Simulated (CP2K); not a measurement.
# GeNH4O (SMILES [NH][GeH2][OH]): AM1

Aim: the vertical electron affinity of GeNH4O at AM1, from 2 runs. 

The calculation is run with CP2K 2026.2.

7 further runs of the same task are left out: 2 that didn't finish, 5 set aside as unsound or not needed. Runs told in other sessions of the task aren't counted.

## Step 1: The system as given

The species is GeNH4O (7 atoms), meant as a doublet with charge 0. As SMILES, `[NH][GeH2][OH]`. Geometry: relaxed at PBE0-D4/def2-TZVP. This is one conformer, not always the lowest.

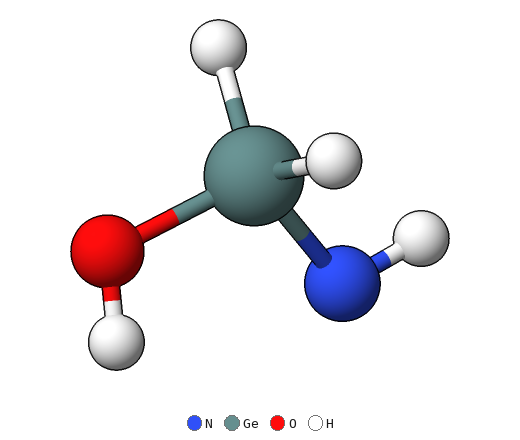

Viewed from a chosen angle; nitrogen blue, germanium teal, oxygen red, hydrogen white.

## Step 2: A single-point energy at AM1

The input, molecule.xyz:

```xyz
7

N     -1.180000    -0.629600    -0.704300
Ge     0.091800     0.357900     0.227300
O      1.488100    -0.708500     0.454200
H     -2.073700    -0.127300    -0.724700
H      0.468500     1.575300    -0.644200
H     -0.348300     0.758200     1.642900
H      1.614800    -1.294000    -0.296700
```

The input, calc.inp:

```
&FORCE_EVAL
 METHOD Quickstep
 &DFT
  CHARGE 0
  MULTIPLICITY 2
  UNRESTRICTED_KOHN_SHAM T
  &QS
   METHOD AM1
   EPS_DEFAULT 1.0E-10
   &SE
    &COULOMB
     CUTOFF [angstrom] 50
     RC_RANGE [angstrom] 0
    &END COULOMB
    &EXCHANGE
     CUTOFF [angstrom] 50
     RC_RANGE [angstrom] 0
    &END EXCHANGE
   &END SE
  &END QS
  &POISSON
   PERIODIC NONE
   POISSON_SOLVER ANALYTIC
  &END POISSON
  &SCF
   SCF_GUESS ATOMIC
   EPS_SCF 1.0E-07
   MAX_SCF 150
   &DIAGONALIZATION
    ALGORITHM STANDARD
   &END DIAGONALIZATION
   &MIXING
    METHOD DIRECT_P_MIXING
    ALPHA 0.4
   &END MIXING
  &END SCF
  &PRINT
   &MOMENTS
    PERIODIC F
    REFERENCE COM
    MAX_MOMENT 1
   &END MOMENTS
   &MO ON
    ENERGIES T
    OCCUPATION_NUMBERS T
    NDIGITS 6
    &EACH
     QS_SCF 0
    &END EACH
    ADD_LAST NUMERIC
   &END MO
   &HIRSHFELD OFF
   &END HIRSHFELD
  &END PRINT
 &END DFT
 &SUBSYS
  &CELL
   ABC [angstrom] 15.7 14.9 14.4
   PERIODIC NONE
  &END CELL
  &TOPOLOGY
   COORD_FILE_NAME molecule.xyz
   COORD_FILE_FORMAT XYZ
   &CENTER_COORDINATES
   &END CENTER_COORDINATES
  &END TOPOLOGY
 &END SUBSYS
&END FORCE_EVAL

&GLOBAL
 PROJECT_NAME calc
 RUN_TYPE ENERGY
 PRINT_LEVEL MEDIUM
&END GLOBAL
```

The run is started by

```bash
$ OMP_NUM_THREADS=1 cp2k.psmp -i calc.inp > calc.out 2>&1
```

What it wrote:

```text
CP2K| version string:                                       CP2K version 2026.2
[...]
 GLOBAL| Method name                                                        CP2K
[...]
 GLOBAL| Run type                                                         ENERGY
[...]
                             - Atoms:                                          7
[...]
                             - Spherical basis functions:                     16
[...]
 Number of electrons:                                                         10
[...]
     1 P_Mix/Diag. 0.40E+00    0.0     0.37686590       -20.4360153976 -2.04E+01
[...]
    38 DIIS/Diag.  0.10E-06    0.0     0.00000010       -24.3830176696 -4.26E-14
  *** SCF run converged in    38 steps ***
  Core-core repulsion energy [eV]:                            844.84246957999039
  Core Hamiltonian energy [eV]:                             -1080.26456870810921
  Two-electron integral energy [eV]:                         -856.14710852257758
  Electronic energy [eV]:                                   -1508.33812296939800
  Total energy [eV]:                                         -663.49565338940761
  Atomic reference energy [eV]:                               663.20283041279743
  Heat of formation [kcal/mol]:                                -6.75265879340829
[...]
 SE_DIPOLE| Moment [Debye]          1.30060773      -1.79504783       0.44972938
 SE_DIPOLE| Derivative [a.u.]       0.00000000       0.00000000       0.00000000
 ENERGY| Total FORCE_EVAL ( QS ) energy [hartree]            -24.383017669626724
[...]
```

Run time: 1.1 s. Hardware: 1 thread of Intel Xeon Platinum 8259CL at 2.50GHz (Skylake/Cascade Lake), shared host; peak memory 0.19 GiB.

## Step 3: The singlet anion

molecule.xyz is that of step 2.

The input, calc.inp:

```
&global
    project_name calc
    run_type ENERGY
    print_level MEDIUM
&end global
&force_eval
    method Quickstep
    &dft
        charge -1
        &qs
            method AM1
            eps_default 1.0E-10
            &se
                &coulomb
                    cutoff [angstrom] 50
                    rc_range [angstrom] 0
                &end coulomb
                &exchange
                    cutoff [angstrom] 50
                    rc_range [angstrom] 0
                &end exchange
            &end se
        &end qs
        &poisson
            periodic NONE
            poisson_solver ANALYTIC
        &end poisson
        &scf
            scf_guess ATOMIC
            eps_scf 1.0E-07
            max_scf 150
            &diagonalization
                algorithm STANDARD
            &end diagonalization
            &mixing
                method DIRECT_P_MIXING
                alpha 0.4
            &end mixing
        &end scf
        &print
            &moments
                periodic F
                reference COM
                max_moment 1
            &end moments
            &mo ON
                energies T
                occupation_numbers T
                ndigits 6
                &each
                    qs_scf 0
                &end each
                add_last NUMERIC
            &end mo
            &hirshfeld OFF
            &end hirshfeld
        &end print
    &end dft
    &subsys
        &cell
            abc 15.7 14.9 14.4
            periodic NONE
        &end cell
        &topology
            coord_file_name molecule.xyz
            coord_file_format XYZ
            &center_coordinates
            &end center_coordinates
        &end topology
    &end subsys
&end force_eval
```

The run is started by

```bash
$ OMP_NUM_THREADS=1 cp2k.psmp calc.inp > calc.out
```

What it wrote:

```text
CP2K| version string:                                       CP2K version 2026.2
[...]
 GLOBAL| Method name                                                        CP2K
[...]
 GLOBAL| Run type                                                         ENERGY
[...]
                             - Atoms:                                          7
[...]
                             - Spherical basis functions:                     16
[...]
 Number of electrons:                                                         20
[...]
     1 P_Mix/Diag. 0.40E+00    0.0     0.76825338       -20.6729995630 -2.07E+01
[...]
    29 DIIS/Diag.  0.64E-07    0.0     0.00000009       -24.4080226660 -4.26E-14
  *** SCF run converged in    29 steps ***
  Core-core repulsion energy [eV]:                            844.84246957999039
  Core Hamiltonian energy [eV]:                             -1115.28711795746835
  Two-electron integral energy [eV]:                         -787.46285113150816
  Electronic energy [eV]:                                   -1509.01854352322221
  Total energy [eV]:                                         -664.17607394323204
  Atomic reference energy [eV]:                               663.20283041279743
  Heat of formation [kcal/mol]:                               -22.44353076386908
[...]
 SE_DIPOLE| Moment [Debye]         -2.29010516      -2.46445539      -1.42707171
 SE_DIPOLE| Derivative [a.u.]       0.00000000       0.00000000       0.00000000
 ENERGY| Total FORCE_EVAL ( QS ) energy [hartree]            -24.408022665969845
[...]
```

It took 1.2 s on 1 thread of Intel Xeon Platinum 8259CL at 2.50GHz (Skylake/Cascade Lake), shared host; peak memory 0.19 GiB.

## Step 4: What came out

Level: AM1.

| quantity | value |
| --- | --- |
| doublet GeNH4O: total energy | -24.38302 Eh |
| doublet GeNH4O: dipole moment | 2.26 D |
| doublet GeNH4O: HOMO energy (highest over α and β) | -10.62 eV |
| doublet GeNH4O: heat of formation | -6.8 kcal/mol |
| singlet anion: total energy | -24.40802 Eh |
| singlet anion: HOMO energy | -1.86 eV |
| singlet anion: heat of formation | -22.4 kcal/mol |
| vertical electron affinity (to the singlet anion) | 0.680 eV |

In words: At fixed nuclei the extra electron is bound by 0.68 eV (65.7 kJ/mol). A minimal valence basis can't be trusted even for the sign of an electron affinity.
